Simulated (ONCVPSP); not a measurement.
**Pseudopotential generation for F: ONCV, PBE**

Do these settings give a usable potential? It is generated, then checked for transferability, scattering, ghosts and hardness.

The numbers are computed with ONCVPSP 4.0.1.1 (patched build) (PBE, scalar-relativistic, spin-unpolarised reference atom).

## Step 1: Starting point

The settings as typed:

```
element                 : fluorine (F, Z = 9)
type                    : optimised norm-conserving Vanderbilt (ONCV)
frozen core             : [He]
valence charge          : 7
reference configuration : 2s2 2p3 (charge +2)
partial waves           : 2s: rc 0.75 bohr, ncon 4, nbas 7, qcut 7.3 1/bohr, 1 projector; 2p: rc 1.20 bohr, ncon 3, nbas 6, qcut 9.6 1/bohr, 2 projectors, debl 2.1 Ha; d scattering state at 0.12 Ha: rc 1.25 bohr, ncon 4, nbas 9, qcut 7 1/bohr, 2 projectors, debl 1.2 Ha
local potential         : polynomial inside 0.55 bohr (lpopt 5, dvloc0 -1 Ha)
core correction         : polynomial model core, fcfact 0.25
```

The nodes and maxima of the atom's own shells, from an earlier all-electron run, set the scale for the radii.

All-electron outer shells of the reference configuration (PBE, scalar-relativistic, ld1.x):

```tsv
shell	level (eV)	outermost node (bohr)	outermost maximum (bohr)
1s	-710.26	–	0.11
2s	-67.99	0.24	0.73
2p	-49.00	–	0.66
```

## Step 2: The generation run

F.dat

```
# ATOM AND REFERENCE CONFIGURATION
# atsym  z   nc   nv     iexc    psfile
  F 9.00    1    2        4      upf
#
#   n    l    f
    1    0    2.00
    2    0    2.00
    2    1    3.00
#
# PSEUDOPOTENTIAL AND OPTIMIZATION
# lmax
    2
#
#   l,   rc,      ep,       ncon, nbas, qcut
    0    0.75    0.00    4    7    7.30
    1    1.20    0.00    3    6    9.60
    2    1.25    0.12    4    9    7.00
#
# LOCAL POTENTIAL
# lloc, lpopt,  rc(5),   dvloc0
    4    5    0.55   -1.00
#
# VANDERBILT-KLEINMAN-BYLANDER PROJECTORs
# l, nproj, debl
    0    1    3.70
    1    2    2.10
    2    2    1.20
#
# MODEL CORE CHARGE
# icmod, fcfact, rcfact
    1    0.25    0.00
#
# LOG DERIVATIVE ANALYSIS
# epsh1, epsh2, depsh
   -4.00    5.00    0.02
#
# OUTPUT GRID
# rlmax, drl
    6.00    0.01
#
# TEST CONFIGURATIONS
# ncnf
    4
# nvcnf
#   n    l    f
    2
    2    0    2.00
    2    1    5.00
#
    2
    2    0    2.00
    2    1    4.00
#
    2
    2    0    2.00
    2    1    2.00
#
    2
    2    0    1.00
    2    1    6.00
#
```

Run with:

```
$ oncvpsp.x < F.dat > F.out
```

The output, F.out (without the consistency checks and plot data):

```text
ONCVPSP  (Optimized Norm-Conservinng Vanderbilt PSeudopotential)
scalar-relativistic version 4.0.1.1, modified

#   n    l    f        energy (Ha)
    1    0    2.00    -2.6101457E+01
    2    0    2.00    -2.4986589E+00
    2    1    3.00    -1.8008314E+00

Reference configufation results
  iterations    22
  all-electron total energy (Ha)   -9.76211871D+01

Begin loop to  construct optimized pseudo wave functions
and semi-local pseudopoentials for all angular momenta

Calculating optimized projector #   1

 for l=   0

    Fraction of norm inside rc  0.376662
    Optimizing pswf for qcut=   7.29 a_B^-1,  ecut=  26.59 Ha
    Residual kinetic energy error=  2.76D-02 Ha

    Energy error per electron        Cutoff
         Ha          eV             Ha
         0.01000     0.27211       45.21
         0.00100     0.02721      183.14
         0.00010     0.00272      222.13
         0.00001     0.00027      307.61

   Wellstate for l =  1  n =  4
     eigenvalue =   0.2992
     asymptotic potential =   0.7992
     half-point radius =  4.5018

Calculating optimized projector #   1

 for l=   1

    Fraction of norm inside rc  0.788018
    Optimizing pswf for qcut=   9.61 a_B^-1,  ecut=  46.19 Ha
    Residual kinetic energy error=  4.71D-05 Ha

    Energy error per electron        Cutoff
         Ha          eV             Ha
         0.01000     0.27211       30.99
         0.00100     0.02721       37.97
         0.00010     0.00272       44.01
         0.00001     0.00027       88.84

Calculating optimized projector #   2

 for l=   1

    Fraction of norm inside rc  0.039825
    Optimizing pswf for qcut=   9.61 a_B^-1,  ecut=  46.19 Ha
    Residual kinetic energy error=  3.13D-05 Ha

    Energy error per electron        Cutoff
         Ha          eV             Ha
         0.01000     0.27211       25.54
         0.00100     0.02721       35.34
         0.00010     0.00272       42.82
         0.00001     0.00027       61.82

   Wellstate for l =  2  n =  4
     eigenvalue =   0.1200
     asymptotic potential =   0.6200
     half-point radius =  6.6494

   Wellstate for l =  2  n =  4
     eigenvalue =   1.3200
     asymptotic potential =   1.8200
     half-point radius =  2.8059

Calculating optimized projector #   1

 for l=   2

    Fraction of norm inside rc  0.030188
    Optimizing pswf for qcut=   7.00 a_B^-1,  ecut=  24.48 Ha
    Residual kinetic energy error=  7.04D-05 Ha

    Energy error per electron        Cutoff
         Ha          eV             Ha
         0.01000     0.27211        7.24
         0.00100     0.02721       15.26
         0.00010     0.00272       23.21
         0.00001     0.00027       88.87

Calculating optimized projector #   2

 for l=   2

    Fraction of norm inside rc  0.106672
    Optimizing pswf for qcut=   7.00 a_B^-1,  ecut=  24.48 Ha
    Residual kinetic energy error=  5.29D-04 Ha

    Energy error per electron        Cutoff
         Ha          eV             Ha
         0.01000     0.27211       14.36
         0.00100     0.02721       22.41
         0.00010     0.00272       31.64
         0.00001     0.00027      127.71

Construct Vanderbilt / Kleinmman-Bylander projectors

B matrix Hermiticity error, ll=   1
   1   2   -9.0668E-05

  Orthonormal projector coefficients -3.9632E+00 -2.9168E+00

B matrix Hermiticity error, ll=   2
   1   2   -1.2344E-05

  Orthonormal projector coefficients -2.0383E+01 -1.1943E+01

Model core correction analysis
  based on d2Exc/dn_idn_j

d2excae - all-electron derivatives

   -6.499171D-02   -5.815618D-02
   -5.832078D-02   -6.052281D-02

d2excps - pseudofunction derivatives with no core correction

   -6.283491D-02   -6.151404D-02
   -6.167648D-02   -6.348797D-02

rms 2nd derivative error    2.999167E-03

Polynomial model core charge

d2excps - pseudofunction derivatives with core correction

   -6.098414D-02   -6.101622D-02
   -6.117838D-02   -6.328864D-02

rms 2nd derivative error    3.164497E-03

Pseudoatom total energy  -21.882974

Diagnostic tests using Vanderbilt-Kleinman-Bylander pseudopotentials
  1 or more projectors used as specified by nproj input data

   l    rcore       rmatch      e in        delta e   norm test  slope test

   0   0.7525286   0.7753770  -2.4986589  -0.0000454   0.9999990   1.0001515

   1   1.2071562   1.2438081  -1.8008314  -0.0000654   1.0000434   1.0000190
   1   1.2071562   1.2438081   0.2991686   0.0000085   1.0001808   1.0001808

   2   1.2512710   1.2892623   0.1200000   0.0000265   1.0000724   1.0000724
   2   1.2512710   1.2892623   1.3200000   0.0000369   1.0001272   1.0001272

 Testing for bound ghosts
   n   l    E NL Schr. Eq   E Basis Diag.   E Cutoff

   1   0       -2.498704       -2.457581    220.71

   2   1       -1.800897       -1.799954    106.02

   3   2       -0.281760       -0.004169    281.34

 Testing for highly-localized positive-energy ghosts
       l    <radius>/rc     E Basis Diag.   E Cutoff

Test configuration 0

   n   l     f        eae           eps        diff
   1   0  2.0000  -26.10145694
   2   0  2.0000   -2.49865894   -2.49870434   -4.54D-05
   2   1  3.0000   -1.80083139   -1.80089677   -6.54D-05

    Total energies and differences
      AE_ref= -9.76211871D+01  AE_tst= -9.76211871D+01  dif=  0.00D+00
      PS_ref= -2.18829738D+01  PS_tst= -2.18829738D+01  dif=  0.00D+00
      PSP excitation error=  0.00D+00

Test configuration 1

   n   l     f        eae           eps        diff
   1   0  2.0000  -24.37853201
   2   0  2.0000   -1.09878951   -1.09486227    3.93D-03
   2   1  5.0000   -0.40834358   -0.41183066   -3.49D-03

    Total energies and differences
      AE_ref= -9.76211871D+01  AE_tst= -9.97443626D+01  dif= -2.12D+00
      PS_ref= -2.18829738D+01  PS_tst= -2.40139729D+01  dif= -2.13D+00
      PSP excitation error=  7.82D-03

Test configuration 2

   n   l     f        eae           eps        diff
   1   0  2.0000  -25.14104769
   2   0  2.0000   -1.74146106   -1.74079833    6.63D-04
   2   1  4.0000   -1.04032161   -1.04525337   -4.93D-03

    Total energies and differences
      AE_ref= -9.76211871D+01  AE_tst= -9.90317940D+01  dif= -1.41D+00
      PS_ref= -2.18829738D+01  PS_tst= -2.32968243D+01  dif= -1.41D+00
      PSP excitation error=  3.24D-03

Test configuration 3

   n   l     f        eae           eps        diff
   1   0  2.0000  -27.24451375
   2   0  2.0000   -3.35182559   -3.34689083    4.93D-03
   2   1  2.0000   -2.67390524   -2.65717363    1.67D-02

    Total energies and differences
      AE_ref= -9.76211871D+01  AE_tst= -9.53928083D+01  dif=  2.23D+00
      PS_ref= -2.18829738D+01  PS_tst= -1.96615899D+01  dif=  2.22D+00
      PSP excitation error=  6.99D-03

Test configuration 4

   n   l     f        eae           eps        diff
   1   0  2.0000  -24.40167746
   2   0  1.0000   -1.11640207   -1.11157421    4.83D-03
   2   1  6.0000   -0.42409330   -0.42804829   -3.95D-03

    Total energies and differences
      AE_ref= -9.76211871D+01  AE_tst= -9.90529817D+01  dif= -1.43D+00
      PS_ref= -2.18829738D+01  PS_tst= -2.33306837D+01  dif= -1.45D+00
      PSP excitation error=  1.59D-02
```

Run time: 4.2 s. Hardware: 1 thread of Neoverse-N1, shared host.

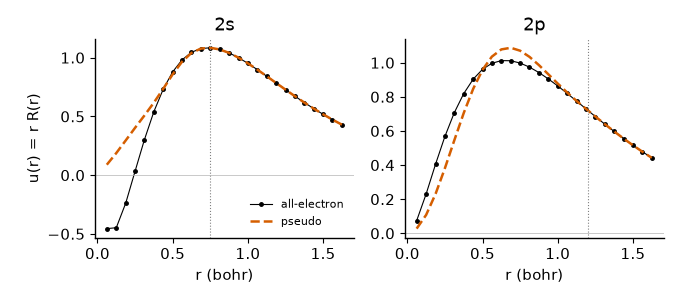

Bound waves of the atom and their pseudo partners (2s, 2p), with the matching radii dotted. The curves join 26 sampled radii.

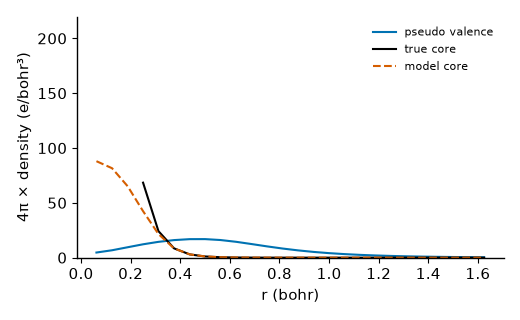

Valence density, true core and model core. The true core is left out near the nucleus, where the program caps it.

## Step 3: The configuration tests of the same run

Excitation and ionisation energies from 2s2 2p3, with the error of the potential.

| valence configuration | charge | ΔE all-electron (eV) | error AE − PS (meV) |
| --- | --- | --- | --- |
| 2s2 2p5 | 0 | -57.775 | +213 |
| 2s2 2p4 | +1 | -38.385 | +88 |
| 2s2 2p2 | +3 | 60.637 | +190 |
| 2s1 2p6 | 0 | -38.962 | +433 |

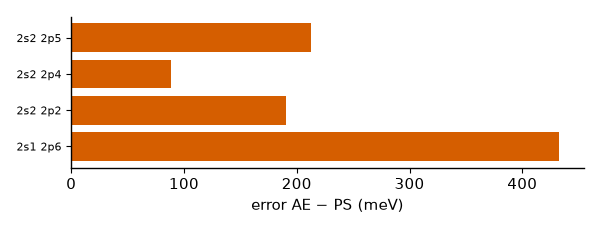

Error of the potential in each test configuration.

## Step 4: Logarithmic derivatives

Taken from the files of the generation run. The phase is arctan(r·R′/R) of the radial function R, unwrapped, with energies in Ha. A pole is an energy at which the radial function vanishes at the test radius. The pseudo phase is shifted by a multiple of π to meet the all-electron one at the reference energy. Levels narrower than the energy grid can be missing from the poles. The last column is the largest difference on the grid between −0.5 and +0.5 Ha.

```tsv
channel	radius (bohr)	reference (Ha)	poles AE	poles PS	window around the reference with phases within 0.05 rad (Ha)	largest difference near zero (rad)
s	0.76	-2.50	none	none	the whole range	0.007
p	1.22	-1.80	-0.68	-0.68	the whole range	0.000
d	1.27	0.12	none	none	the whole range	0.000
```

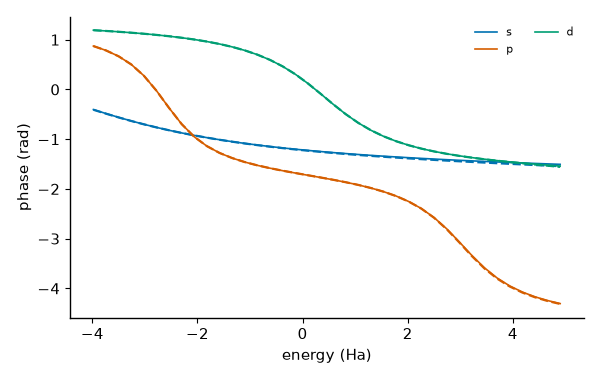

All-electron (solid) and pseudo (dashed) phases against energy.

## Step 5: Plane-wave cutoff and ghosts

From the same output: the cutoffs (Ha) at which the residual kinetic energy of the hardest occupied pseudo-wave falls to 1 and 0.1 mHa per electron are 183 Ha and 222 Ha.

The program's own ghost test: no bound ghost flagged; no localised positive-energy state flagged.

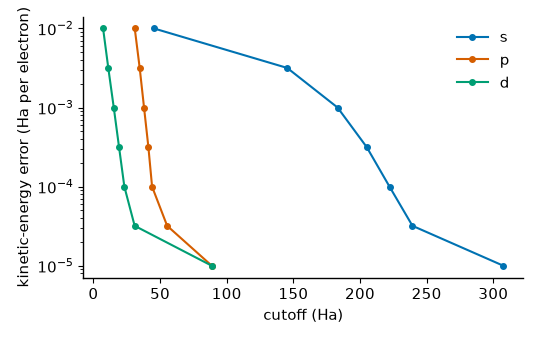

Convergence profile of the first projector's wave in each channel.

## Step 6: Results

```
                                                quantity                  value
  cutoffs for 1 and 0.1 mHa per electron, occupied waves      183 Ha and 222 Ha
                                            bound ghosts             none found
                                          GHOST(+) flags     none at low energy
                            largest test error (AE − PS)  +433 meV, for 2s1 2p6
largest phase difference near zero energy, channels read              0.007 rad
 rms error of d²Exc/dn², without and with the model core      3.00 and 3.16 mHa
```

By total energies transferability is poor: the largest error is 433 meV on 39.0 eV, for 2s1 2p6. By its cutoff, 183 Ha for the looser tolerance, it is very hard. At the looser tolerance the 2s wave is the slowest; 2p needs 38 Ha. It is free of bound ghosts as far as tested. Near zero energy the phases of the channels with partial waves agree within 0.007 rad. All of this concerns the isolated atom, not yet a solid.
